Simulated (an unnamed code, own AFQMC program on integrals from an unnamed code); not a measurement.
# AlBr+ (quartet): AFQMC on the coupled-cluster ladder at distance Al1–Br2 = 6.905 Å, cc-pVDZ, part 2 of 2

unnamed code, Gaussian basis, and an in-house AFQMC program on its integrals; all values are calculated; cc-pVDZ, frozen cores. Earlier steps stand in the parts before.

**10. Phaseless AFQMC, CISD trial on UHF**

It reads the integrals that the CCSD(T) run on this determinant wrote.

On the command line:

```console
$ afqmc ham --method phaseless --trial cisd --walkers 70 --populations 1 --least-time 40 --time-step 0.005 --steps-per-block 50 --equilibration-blocks 40 --max-blocks 300 --target-error 0.00072 --factor-cut 1e-05 --start spin_pure --seed 3370 --release-times 0.24,0.51,0.99,1.62,2.4 --release-step 0.03 --release-every 4 --taylor-order 6
```

The log of the run:

```text
orbitals 26  electrons 6 3  factors 139 of 500
reference energy -2813.90618186 Eh
CCSD correlation -0.11046746 Eh in 15 cycles, weight of the determinant in the CISD state 0.9455
energy of the start -2814.016594 Eh
 block  time / (1/Eh)  mean weight  energy / Eh
     1     0.250  1.0001  -2814.015874
     2     0.500  0.9991  -2814.016129
     3     0.750  0.9993  -2814.016446
     4     1.000  0.9990  -2814.017169
     5     1.250  0.9993  -2814.018324
     6     1.500  1.0000  -2814.017763
     7     1.750  0.9994  -2814.017725
     8     2.000  1.0004  -2814.018139
     9     2.250  1.0003  -2814.017335
    10     2.500  1.0004  -2814.017381
    11     2.750  1.0006  -2814.017671
    16     4.000  0.9995  -2814.017090
    21     5.250  1.0013  -2814.017211
    26     6.500  1.0001  -2814.016924
    31     7.750  1.0002  -2814.018182
    36     9.000  0.9994  -2814.018497
    41    10.250  0.9987  -2814.018827
    46    11.500  1.0031  -2814.016699
    51    12.750  0.9995  -2814.019744
    56    14.000  0.9960  -2814.017298
    61    15.250  0.9992  -2814.017496
    66    16.500  0.9991  -2814.016487
    71    17.750  1.0030  -2814.017739
    76    19.000  0.9997  -2814.018775
    81    20.250  1.0004  -2814.016770
    86    21.500  0.9996  -2814.016718
    91    22.750  1.0012  -2814.017846
    96    24.000  1.0024  -2814.016226
   101    25.250  1.0003  -2814.017617
   106    26.500  0.9996  -2814.018698
   111    27.750  0.9985  -2814.016579
   116    29.000  1.0007  -2814.017725
   121    30.250  1.0014  -2814.018373
   126    31.500  1.0034  -2814.016899
   131    32.750  0.9992  -2814.016826
   136    34.000  1.0018  -2814.017017
   141    35.250  1.0001  -2814.017895
   146    36.500  0.9998  -2814.016439
   151    37.750  0.9985  -2814.017949
   156    39.000  1.0001  -2814.019489
   161    40.250  1.0005  -2814.019206
   166    41.500  0.9988  -2814.017406
   171    42.750  1.0011  -2814.017469
   176    44.000  1.0009  -2814.017238
   181    45.250  1.0032  -2814.021421
   186    46.500  1.0017  -2814.018197
   191    47.750  1.0015  -2814.017257
   196    49.000  1.0008  -2814.016132
blocks merged  error / Eh  count
     1  0.000091  160
     2  0.000110  80
     4  0.000128  40
     8  0.000141  20
    16  0.000117  10
released: time / (1/Eh)  energy / Eh  error  mean overlap
  0.24  -2814.017664  0.000189  0.9969
  0.51  -2814.017674  0.000184  1.0024
  0.99  -2814.017722  0.000210  1.0210
  1.62  -2814.017386  0.000333  1.0250
  2.40  -2814.018397  0.000453  1.0275
energy -2814.017670 +/- 0.000141 Eh
```

Energy -76573.3217 ± 0.0038 eV. Caveats: constraint bias not in the error.

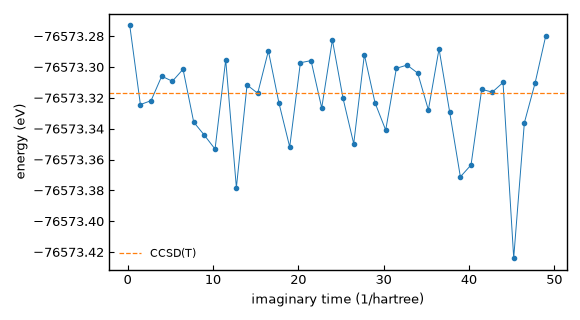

Block energies along the walk.

**11. Phaseless AFQMC, single-determinant trial on UHF**

It reads the integrals that the CCSD(T) run on this determinant wrote.

On the command line:

```console
$ afqmc ham --method phaseless --trial hf --walkers 140 --populations 1 --least-time 40 --time-step 0.005 --steps-per-block 20 --equilibration-blocks 160 --max-blocks 600 --target-error 0.00216 --factor-cut 1e-05 --start spin_pure --seed 8383 --taylor-order 6
```

The log of the run:

```text
orbitals 26  electrons 6 3  factors 139 of 500
reference energy -2813.90618186 Eh
CCSD correlation -0.11046746 Eh in 15 cycles, weight of the determinant in the CISD state 0.9455
energy of the start -2813.906238 Eh
 block  time / (1/Eh)  mean weight  energy / Eh
     1     0.100  1.0010  -2813.927424
     2     0.200  1.0000  -2813.947409
     3     0.300  0.9998  -2813.959618
     4     0.400  1.0008  -2813.969700
     5     0.500  1.0004  -2813.972219
     6     0.600  1.0005  -2813.977629
     7     0.700  1.0008  -2813.987880
     8     0.800  1.0007  -2813.990465
     9     0.900  1.0005  -2813.999360
    10     1.000  0.9993  -2813.997599
    15     1.500  1.0000  -2814.007123
    29     2.900  0.9999  -2814.000933
    43     4.300  0.9996  -2814.006325
    57     5.700  0.9988  -2814.016448
    71     7.100  0.9990  -2814.027863
    85     8.500  0.9998  -2814.021830
    99     9.900  0.9997  -2814.013004
   113    11.300  0.9986  -2814.005076
   127    12.700  0.9998  -2814.012219
   141    14.100  1.0007  -2814.011280
   155    15.500  0.9997  -2814.020650
   169    16.900  1.0006  -2814.020650
   183    18.300  1.0011  -2814.036793
   197    19.700  1.0005  -2814.014986
   211    21.100  1.0009  -2814.023004
   225    22.500  0.9992  -2814.022283
   239    23.900  1.0007  -2814.037554
   253    25.300  1.0002  -2814.040864
   267    26.700  1.0009  -2814.010325
   281    28.100  1.0015  -2814.013141
   295    29.500  1.0010  -2814.013914
   309    30.900  0.9996  -2814.013737
   323    32.300  1.0010  -2814.014481
   337    33.700  1.0012  -2814.010539
   351    35.100  1.0010  -2814.016106
   365    36.500  0.9998  -2814.009671
   379    37.900  1.0013  -2813.996981
   393    39.300  1.0004  -2814.035328
   407    40.700  0.9983  -2814.021873
   421    42.100  0.9993  -2814.017556
   435    43.500  0.9976  -2814.020831
   449    44.900  0.9999  -2814.016100
   463    46.300  0.9997  -2814.010994
   477    47.700  0.9997  -2814.046178
   491    49.100  1.0002  -2814.018926
   505    50.500  1.0005  -2814.033251
   519    51.900  1.0008  -2814.019204
   533    53.300  0.9998  -2814.008417
   547    54.700  1.0006  -2814.017192
blocks merged  error / Eh  count
     1  0.000455  400
     2  0.000604  200
     4  0.000795  100
     8  0.000956  50
    16  0.001084  25
    32  0.001165  12
energy -2814.018642 +/- 0.001084 Eh
```

Energy -76573.3482 ± 0.0295 eV. Caveats: constraint bias not in the error.

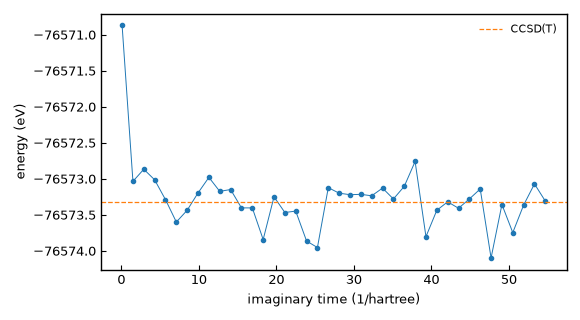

Block energies along the walk.

**12. Phaseless AFQMC, first-order trial on UHF (settings varied)**

It reads the integrals that the CCSD(T) run on this determinant wrote.

On the command line:

```console
$ afqmc ham --method phaseless --trial mp1 --walkers 40 --populations 1 --least-time 40 --time-step 0.005 --steps-per-block 10 --equilibration-blocks 60 --max-blocks 800 --target-error 0.00144 --factor-cut 1e-05 --start determinant --seed 7743 --taylor-order 8
```

The log of the run:

```text
orbitals 26  electrons 6 3  factors 139 of 500
reference energy -2813.90618186 Eh
CCSD correlation -0.11046746 Eh in 15 cycles, weight of the determinant in the CISD state 0.9455
energy of the start -2814.000630 Eh
 block  time / (1/Eh)  mean weight  energy / Eh
     1     0.050  1.0017  -2814.001691
     2     0.100  1.0010  -2814.002923
     3     0.150  1.0001  -2814.004170
     4     0.200  0.9983  -2814.005341
     5     0.250  0.9986  -2814.005806
     6     0.300  0.9999  -2814.005921
     7     0.350  1.0029  -2814.006637
     8     0.400  0.9989  -2814.007436
     9     0.450  1.0000  -2814.008337
    10     0.500  1.0001  -2814.009346
    22     1.100  0.9984  -2814.012967
    43     2.150  0.9992  -2814.017421
    64     3.200  1.0003  -2814.021117
    85     4.250  1.0021  -2814.021338
   106     5.300  1.0006  -2814.022299
   127     6.350  1.0021  -2814.016848
   148     7.400  1.0011  -2814.013221
   169     8.450  0.9982  -2814.015612
   190     9.500  1.0030  -2814.017056
   211    10.550  1.0010  -2814.020738
   232    11.600  1.0012  -2814.015627
   253    12.650  0.9990  -2814.016479
   274    13.700  1.0007  -2814.018408
   295    14.750  1.0014  -2814.022168
   316    15.800  1.0001  -2814.018620
   337    16.850  0.9992  -2814.017810
   358    17.900  1.0003  -2814.016147
   379    18.950  0.9990  -2814.021077
   400    20.000  1.0011  -2814.015854
   421    21.050  0.9993  -2814.015557
   442    22.100  1.0008  -2814.014023
   463    23.150  1.0016  -2814.014573
   484    24.200  0.9996  -2814.015492
   505    25.250  1.0004  -2814.015127
   526    26.300  1.0027  -2814.017196
   547    27.350  0.9984  -2814.019895
   568    28.400  0.9992  -2814.016732
   589    29.450  1.0022  -2814.020431
   610    30.500  0.9992  -2814.018628
   631    31.550  0.9984  -2814.026791
   652    32.600  1.0020  -2814.020461
   673    33.650  1.0001  -2814.019757
   694    34.700  1.0002  -2814.015397
   715    35.750  1.0031  -2814.016747
   736    36.800  1.0020  -2814.015623
   757    37.850  1.0005  -2814.016165
   778    38.900  1.0000  -2814.018684
   799    39.950  1.0016  -2814.013645
   820    41.000  1.0004  -2814.014582
   841    42.050  1.0012  -2814.019188
blocks merged  error / Eh  count
     1  0.000090  800
     2  0.000123  400
     4  0.000165  200
     8  0.000218  100
    16  0.000275  50
    32  0.000346  25
    64  0.000418  12
energy -2814.017023 +/- 0.000346 Eh
```

Energy -76573.3041 ± 0.0094 eV. The run doesn't count as converged. Caveats: constraint bias not in the error; error not settled. The error still grows with block length (0.0075 to 0.0114 eV), so the bar may be too small.

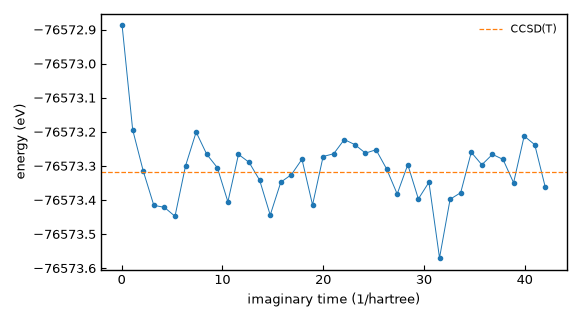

Block energies along the walk.

**13. All levels side by side**

On the UHF determinant, counted from CCSDT(Q) (a yardstick, not exact):

```
                                                             level  energy (eV)  from CCSDT(Q) (kJ/mol)  statistical error (kJ/mol)
                                                                HF  -76570.2880                  +293.0                                     
                                                               MP2  -76572.8581                   +45.0                                     
                                                              CCSD  -76573.2939                    +3.0                                     
                                                           CCSD(T)  -76573.3169                    +0.8                                     
                                                          CCSDT(Q)  -76573.3249                     0.0                                     
               Phaseless AFQMC, CISD trial, step 0.005, 70 walkers  -76573.3217                    +0.3                         0.4
Phaseless AFQMC, single-determinant trial, step 0.005, 140 walkers  -76573.3482                    -2.2                         2.8
```

The functionals' totals stand on their own zeros and serve differences with other points: PBE -76615.328 eV; r2SCAN -76628.225 eV; PBE0 -76618.087 eV; B3LYP -76630.712 eV; wB97M-V -76624.353 eV; B2PLYP -76614.249 eV.

**14. What came out**

The summary covers parts 1 to 2.

```
                                                      quantity              value
                                  CCSD(T) on UHF from CCSDT(Q)        +0.8 kJ/mol
              Phaseless AFQMC, CISD trial on UHF from CCSDT(Q)  +0.3 ± 0.4 kJ/mol
Phaseless AFQMC, single-determinant trial on UHF from CCSDT(Q)  -2.2 ± 2.8 kJ/mol
```

**Reading.** On UHF the phaseless walk with the CISD trial lies +0.3 kJ/mol from CCSDT(Q), within three error bars. Error bars are statistical and leave out the constraint, the time step and what remains of the start.
